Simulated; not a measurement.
The plutonium ion Pu⁷⁹⁺; electrons: [Ne] 3s2 3p3 (high spin). Level of theory: scalar-relativistic Kohn-Sham, r2SCAN, spin-polarised, spherical densities, finite nucleus. Computed with the in-house radial solver.

```
Z 94
configuration [Ne] 3s2 3p3 4s0 3d0
relativity scalar-relativistic
functional r2scan,r2scan
spin polarised
nucleus finite rms 5.8948 fm
c 137.035999084
```

The run was one of a batch (task.json lists them), launched with:
```bash
python run_ks.py task.json out
```

Wanted: the radial probability densities P² of 2s up and 2p up.

2p up: outer maximum at 0.0399 bohr, ⟨r⟩ = 0.0513 bohr, 0 nodes, eigenvalue −26.29 keV; 2s up: outer maximum at 0.0465 bohr, ⟨r⟩ = 0.0550 bohr, 1 node, eigenvalue −30.30 keV.

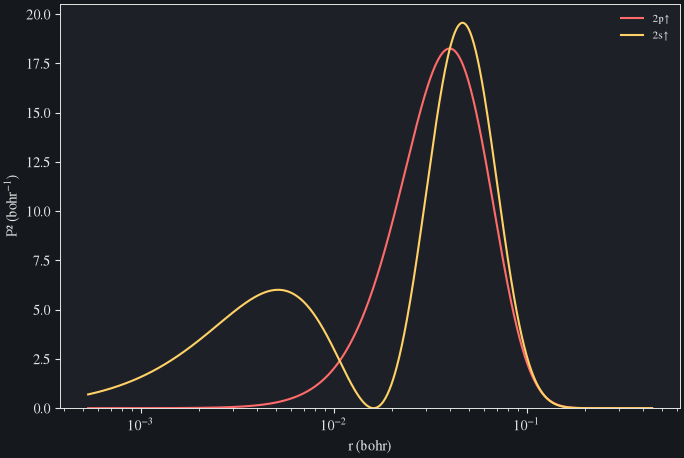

Timing: the run behind this took 5.5 s (wall time) on one thread of Arm Neoverse N1. The host was shared with other jobs.
